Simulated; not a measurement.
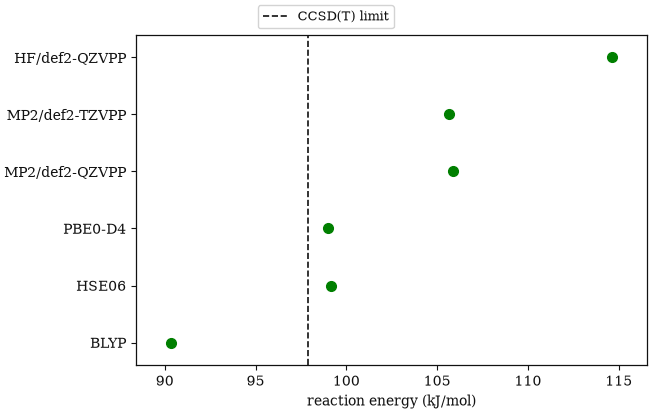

Electronic reaction energy of Ge₂H₆Te ([GeH3][Te][GeH3]) + C₃H₁₀OSi (CO[SiH](C)C) → C₂H₁₀GeOSi (CO[SiH](C)[GeH3]) + CH₆GeTe (C[Te][GeH3]) (SMILES in brackets) at several levels (functionals in def2-TZVPP unless a basis is named), isolated molecules at PBE0-D4 triple-zeta geometries, minima by their frequencies, no zero-point or thermal terms. The line is frozen-core CCSD(T) at the basis limit (MP2 extrapolated from triple and quadruple zeta, plus CCSD(T) less MP2 in a smaller set). No dispersion term is added to HSE06 and BLYP. The distance of MP2/def2-TZVPP and MP2/def2-QZVPP to the limit includes basis error. Core potentials past Kr.

What range do the values span, the line included?

From 90.3 kJ/mol (BLYP) to 114.6 kJ/mol (HF/def2-QZVPP).

Give the values.

```csv
level,kJ/mol,less CCSD(T) limit
HF/def2-QZVPP,114.6,16.7
MP2/def2-TZVPP,105.6,7.7
MP2/def2-QZVPP,105.9,8.0
PBE0-D4,99.0,1.1
HSE06,99.2,1.3
BLYP,90.3,−7.5
CCSD(T) limit,97.9,0.0
```

Known limits of this run: no scalar relativity up to krypton; outer-core shells are correlated without core-valence functions, which makes the correlated values less sure; spin-orbit coupling is left out, and with Te it can shift these values; one conformer of each flexible molecule.
